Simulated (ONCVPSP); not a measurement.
Pseudopotential generation, with input and output: Pd

Palladium (Pd, Z = 46), core [Ar] 3d10, reference valence 4s2 4p6 4d10, valence charge 18. Computed at this level: ONCV potential, BLYP, scalar-relativistic, made with ONCVPSP 4.0.1.

### Summary

- outcome: generated
- cutoffs needed: 32 Ha and 58 Ha (the cutoffs at which the residual kinetic energy of the hardest occupied pseudo-wave falls to 1 and 0.1 mHa per electron)
- ghost test: no bound ghost flagged; no localised positive-energy state flagged
- configuration tests: 2 of 4 tests not solved
- largest excitation error among the tests solved: -8.3 meV (all-electron minus pseudo) for 4s2 4p6 4d8
- range over which the phases arctan(r R′/R) at the test radius agree within 0.05 rad (a looser test near the poles than one of phase shifts): s: over the whole range computed; p: over the whole range computed; d: over the whole range computed; f: not judged, local potential alone
- hardware: 1 CPU thread, shared host
- wall time: 3.2 s

### Remarks

Warnings of the program, in the generation or the tests: wellstate: negative energy specified for n= 5 l= 0; wellstate: negative energy specified for n= 5 l= 1.

### Input file
```
# ATOM AND REFERENCE CONFIGURATION
# atsym  z   nc   nv     iexc    psfile
  Pd 46.00    6    3  -106131      upf
#
#   n    l    f
    1    0    2.00
    2    0    2.00
    2    1    6.00
    3    0    2.00
    3    1    6.00
    3    2   10.00
    4    0    2.00
    4    1    6.00
    4    2   10.00
#
# PSEUDOPOTENTIAL AND OPTIMIZATION
# lmax
    2
#
#   l,   rc,      ep,       ncon, nbas, qcut
    0    1.65    0.00    4    8    7.50
    1    1.30    0.00    3    8    9.70
    2    1.35    0.00    3    8    7.60
#
# LOCAL POTENTIAL
# lloc, lpopt,  rc(5),   dvloc0
    4    2    1.25    2.00
#
# VANDERBILT-KLEINMAN-BYLANDER PROJECTORs
# l, nproj, debl
    0    2    0.85
    1    2    1.80
    2    2    3.80
#
# MODEL CORE CHARGE
# icmod, fcfact, rcfact
    0    0.00    0.00
#
# LOG DERIVATIVE ANALYSIS
# epsh1, epsh2, depsh
   -5.00    5.00    0.04
#
# OUTPUT GRID
# rlmax, drl
    6.00    0.01
#
# TEST CONFIGURATIONS
# ncnf
    4
# nvcnf
#   n    l    f
    3
    4    0    2.00
    4    1    6.00
    4    2    9.00
#
    3
    4    0    2.00
    4    1    6.00
    4    2    8.00
#
    3
    4    0    2.00
    4    1    6.00
    4    2    7.00
#
    3
    4    0    2.00
    4    1    6.00
    4    2    6.00
#
```

Command:
```bash
oncvpsp.x < Pd.dat > Pd.out
```

### Log (extracts)
```
ONCVPSP  (Optimized Norm-Conservinng Vanderbilt PSeudopotential)
scalar-relativistic version 4.0.1

#   n    l    f        energy (Ha)
    1    0    2.00    -8.8825497E+02
    2    0    2.00    -1.2968740E+02
    2    1    6.00    -1.1628297E+02
    3    0    2.00    -2.3370874E+01
    3    1    6.00    -1.8966058E+01
    3    2   10.00    -1.1966218E+01
    4    0    2.00    -3.1363620E+00
    4    1    6.00    -1.8808723E+00
    4    2   10.00    -1.4794829E-01

Reference configufation results
  iterations    41
  all-electron total energy (Ha)   -5.04645986D+03

Begin loop to  construct optimized pseudo wave functions
and semi-local pseudopoentials for all angular momenta

WARNING wellstate: negative energy specified for n= 5 l=  0
WARNING scattering state with energy  0.25000000
WARNING will be used for the first projector

   Wellstate for l =  0  n =  6
     eigenvalue =   0.2500
     asymptotic potential =   0.7500
     half-point radius =  8.2710

Calculating optimized projector #   1

 for l=   0

    Fraction of norm inside rc  0.969647
    Optimizing pswf for qcut=   7.51 a_B^-1,  ecut=  28.20 Ha
    Residual kinetic energy error=  2.96D-06 Ha

    Energy error per electron        Cutoff
         Ha          eV             Ha
         0.01000     0.27211       13.50
         0.00100     0.02721       19.40
         0.00010     0.00272       23.28
         0.00001     0.00027       26.54

Calculating optimized projector #   2

 for l=   0

    Fraction of norm inside rc  0.036530
    Optimizing pswf for qcut=   7.51 a_B^-1,  ecut=  28.20 Ha
    Residual kinetic energy error=  2.97D-06 Ha

    Energy error per electron        Cutoff
         Ha          eV             Ha
         0.01000     0.27211        4.88
         0.00100     0.02721       16.30
         0.00010     0.00272       22.00
         0.00001     0.00027       26.14

WARNING wellstate: negative energy specified for n= 5 l=  1
WARNING scattering state with energy  0.25000000
WARNING will be used for the first projector

   Wellstate for l =  1  n =  5
     eigenvalue =   0.2500
     asymptotic potential =   0.7500
     half-point radius =  4.0689

Calculating optimized projector #   1

 for l=   1

    Fraction of norm inside rc  0.780080
    Optimizing pswf for qcut=   9.70 a_B^-1,  ecut=  47.06 Ha
    Residual kinetic energy error=  3.84D-06 Ha

    Energy error per electron        Cutoff
         Ha          eV             Ha
         0.01000     0.27211       15.01
         0.00100     0.02721       32.33
         0.00010     0.00272       38.95
         0.00001     0.00027       44.34

Calculating optimized projector #   2

 for l=   1

    Fraction of norm inside rc  0.046650
    Optimizing pswf for qcut=   9.70 a_B^-1,  ecut=  47.06 Ha
    Residual kinetic energy error=  1.16D-06 Ha

    Energy error per electron        Cutoff
         Ha          eV             Ha
         0.01000     0.27211       10.58
         0.00100     0.02721       24.92
         0.00010     0.00272       35.52
         0.00001     0.00027       42.01

   Wellstate for l =  2  n =  6
     eigenvalue =   3.6521
     asymptotic potential =   4.1521
     half-point radius =  2.8606

Calculating optimized projector #   1

 for l=   2

    Fraction of norm inside rc  0.467766
    Optimizing pswf for qcut=   7.59 a_B^-1,  ecut=  28.83 Ha
    Residual kinetic energy error=  3.60D-04 Ha

    Energy error per electron        Cutoff
         Ha          eV             Ha
         0.01000     0.27211       21.07
         0.00100     0.02721       26.40
         0.00010     0.00272       58.21
         0.00001     0.00027      153.00

Calculating optimized projector #   2

 for l=   2

    Fraction of norm inside rc  0.083821
    Optimizing pswf for qcut=   7.59 a_B^-1,  ecut=  28.83 Ha
    Residual kinetic energy error=  1.28D-03 Ha

    Energy error per electron        Cutoff
         Ha          eV             Ha
         0.01000     0.27211       23.36
         0.00100     0.02721       29.54
         0.00010     0.00272       52.15
         0.00001     0.00027      156.43

Construct Vanderbilt / Kleinmman-Bylander projectors

B matrix Hermiticity error, ll=   0
   1   2   -2.8115E-04

  Orthonormal projector coefficients  3.5365E+00 -6.1380E-01

B matrix Hermiticity error, ll=   1
   1   2    2.5176E-04

  Orthonormal projector coefficients  2.3963E+00 -1.6404E+00

B matrix Hermiticity error, ll=   2
   1   2   -4.3569E-04

  Orthonormal projector coefficients -4.2489E+00 -1.3800E+00

Pseudoatom total energy -127.814043

Diagnostic tests using Vanderbilt-Kleinman-Bylander pseudopotentials
  1 or more projectors used as specified by nproj input data

   l    rcore       rmatch      e in        delta e   norm test  slope test

   0   1.6564705   1.7067645  -3.1363620   0.0000035   1.0002522   1.0002334
   0   1.6564705   1.7067645   0.2500000   0.0000151   1.0001593   1.0001593

   1   1.3039606   1.3435517  -1.8808723   0.0000250   1.0001812   1.0002236
   1   1.3039606   1.3435517   0.2500000   0.0000180   1.0003974   1.0003974

   2   1.3516130   1.3926509  -0.1479483  -0.0000749   1.0000366   0.9997470
   2   1.3516130   1.3926509   3.6520517   0.0000053   1.0004575   1.0004575

 Testing for bound ghosts
   n   l    E NL Schr. Eq   E Basis Diag.   E Cutoff

   1   0       -3.136358       -3.136358     96.55

   2   1       -1.880847       -1.880756    178.25

   3   2       -0.148023       -0.131756    188.24

 Testing for highly-localized positive-energy ghosts
       l    <radius>/rc     E Basis Diag.   E Cutoff

Test configuration 0

   n   l     f        eae           eps        diff
   1   0  2.0000 -888.25496845
   2   0  2.0000 -129.68740309
   2   1  6.0000 -116.28297030
   3   0  2.0000  -23.37087426
   3   1  6.0000  -18.96605796
   3   2 10.0000  -11.96621848
   4   0  2.0000   -3.13636200   -3.13635846    3.54D-06
   4   1  6.0000   -1.88087231   -1.88084735    2.50D-05
   4   2 10.0000   -0.14794829   -0.14802319   -7.49D-05

    Total energies and differences
      AE_ref= -5.04645986D+03  AE_tst= -5.04645986D+03  dif=  0.00D+00
      PS_ref= -1.27814043D+02  PS_tst= -1.27814043D+02  dif=  4.26D-14
      PSP excitation error= -4.26D-14

Test configuration 1

   n   l     f        eae           eps        diff
   1   0  2.0000 -888.67031580
   2   0  2.0000 -130.10488246
   2   1  6.0000 -116.70024023
   3   0  2.0000  -23.78869208
   3   1  6.0000  -19.38387765
   3   2 10.0000  -12.38413295
   4   0  2.0000   -3.55171054   -3.55150204    2.08D-04
   4   1  6.0000   -2.29318465   -2.29314328    4.14D-05
   4   2  9.0000   -0.53503820   -0.53518484   -1.47D-04

    Total energies and differences
      AE_ref= -5.04645986D+03  AE_tst= -5.04612626D+03  dif=  3.34D-01
      PS_ref= -1.27814043D+02  PS_tst= -1.27480328D+02  dif=  3.34D-01
      PSP excitation error= -1.13D-04

Test configuration 2

   n   l     f        eae           eps        diff
   1   0  2.0000 -889.18572738
   2   0  2.0000 -130.62443835
   2   1  6.0000 -117.21949895
   3   0  2.0000  -24.30589110
   3   1  6.0000  -19.90107919
   3   2 10.0000  -12.90183450
   4   0  2.0000   -4.05684383   -4.05667745    1.66D-04
   4   1  6.0000   -2.79217197   -2.79201135    1.61D-04
   4   2  8.0000   -1.00082794   -1.00092716   -9.92D-05

    Total energies and differences
      AE_ref= -5.04645986D+03  AE_tst= -5.04536390D+03  dif=  1.10D+00
      PS_ref= -1.27814043D+02  PS_tst= -1.26717776D+02  dif=  1.10D+00
      PSP excitation error= -3.06D-04

Test configuration 3

psatom: WARNING lschvkbb convergence error n,l,iter=   3   2   3
ea(ii),et,emin,emax -1.480232E-01 -1.628255E-01 -1.628255E-01 -1.628255E-01
run_config: WARNING for fully non-local PS atom, stg. 1
 WARNING no output for configuration 4

Test configuration 4

psatom: WARNING lschvkbb convergence error n,l,iter=   3   2   3
ea(ii),et,emin,emax -1.480232E-01 -1.628255E-01 -1.628255E-01 -1.628255E-01
run_config: WARNING for fully non-local PS atom, stg. 1
 WARNING no output for configuration 5
```

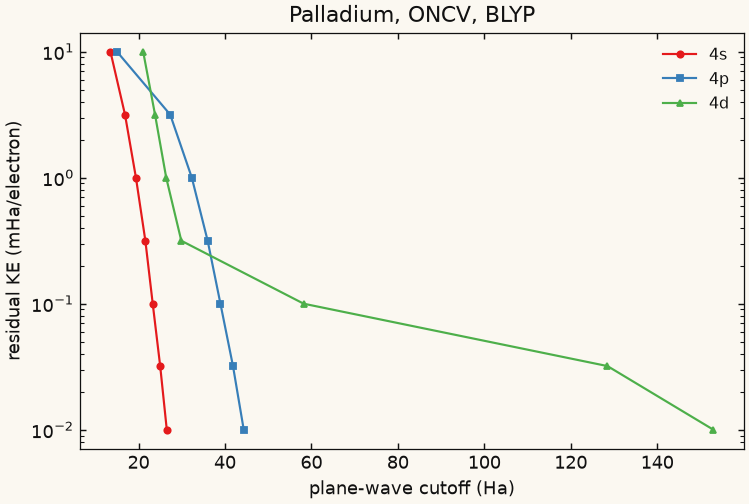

*Residual kinetic energy of the pseudo-waves (the first of each channel, and further valence shells) beyond the plane-wave cutoff, as the generator prints it.*

- Hardest wave at 1 mHa per electron: 4p, with rc = 1.30 bohr and qcut = 9.7 1/bohr. The optimisation minimises, but can't always remove, the kinetic energy above qcut²/2 = 47.0 Ha, and a larger rc would as a rule soften the wave at some cost in transferability.
- Cutoffs for the occupied states: 32 Ha for 1 mHa and 58 Ha for 0.1 mHa per electron. The first is set by 4p.
- Cutoffs for 1 mHa per electron: 4p: 32 Ha; 4d: 26 Ha; 4s: 19 Ha.

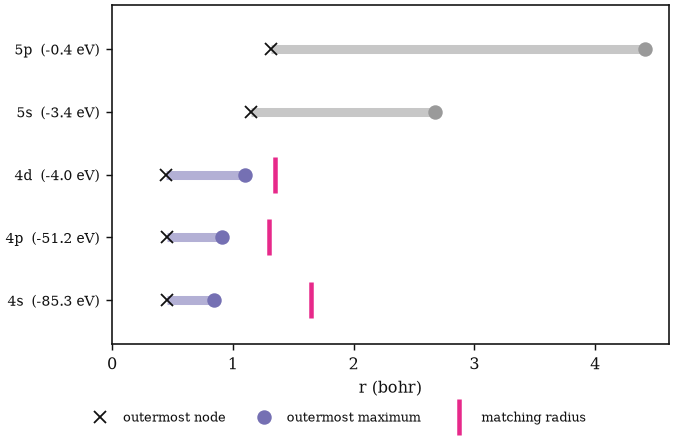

*Outer shells of the all-electron reference atom: each bar runs from the outermost node (or the nucleus) to the outermost maximum of u(r); the tick is the radius chosen for the pseudo-wave. Shells without a tick have no pseudo-wave of their own. Levels, nodes and maxima are from ld1.x, scalar-relativistic.*

- Radii against the shells: 4s: 1.65 bohr, outside the maximum; 4p: 1.30 bohr, outside the maximum; 4d: 1.35 bohr, outside the maximum.

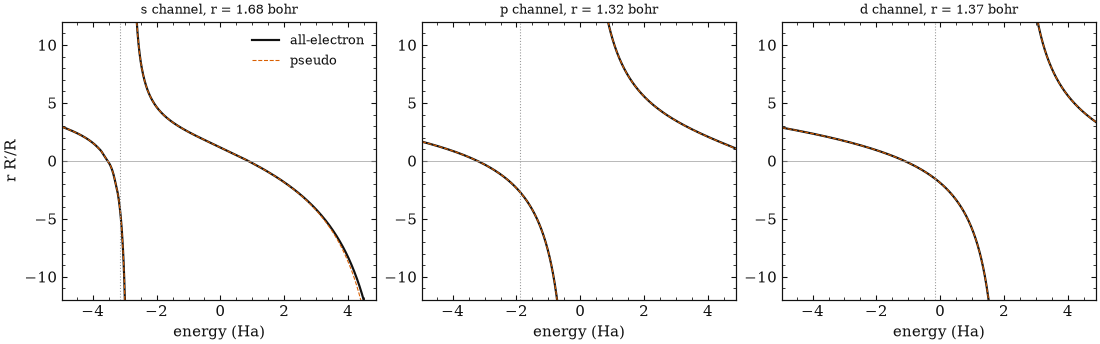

*Logarithmic derivatives r R′/R at the test radius against energy, all-electron atom (solid) and pseudo-atom (dashed). Here R(r) is the radial function. The dotted line marks the reference energy of the channel. Not drawn: f: not judged.*

- Ghost states: the plot shows none: pseudo and all-electron curves have the same branches in all channels drawn. The separate test gives: no bound ghost flagged; no localised positive-energy state flagged.
- Poles, where the radial function vanishes at the test radius: s: all-electron at -2.8 Ha, pseudo at -2.8 Ha; p: all-electron at -0.0 Ha, pseudo at -0.0 Ha; d: all-electron at 2.2 Ha, pseudo at 2.2 Ha.
- Zeros of the logarithmic derivative: s: all-electron -3.5 and 0.9 Ha, pseudo -3.5 and 0.9 Ha; p: all-electron -3.2 Ha, pseudo -3.2 Ha; d: all-electron -1.1 Ha, pseudo -1.1 Ha.

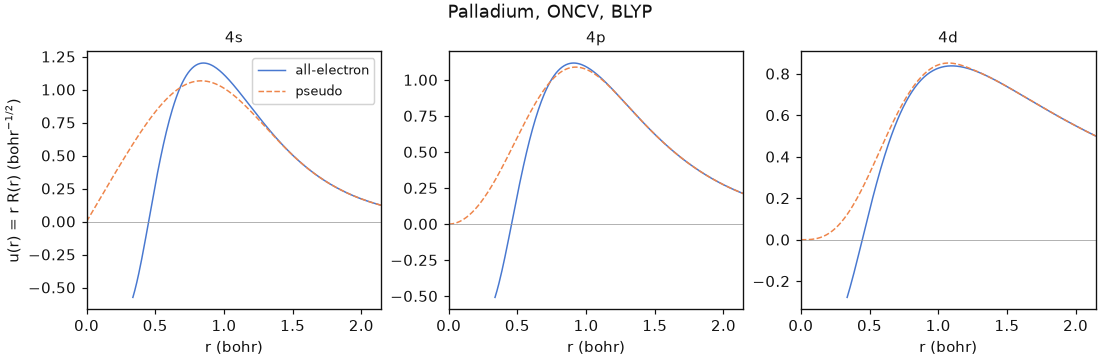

*Partial waves u(r) = r R(r), all-electron (solid) and pseudo (dashed). The innermost oscillations of some all-electron curves aren't drawn. Reference configuration 4s2 4p6 4d10.*

- Matching radii: 4s at 1.65 bohr; 4p at 1.30 bohr; 4d at 1.35 bohr. The curves merge smoothly, so the plot gives these only roughly.
- Nodes of the pseudo-waves: 4s has no node; 4p has no node; 4d has no node.
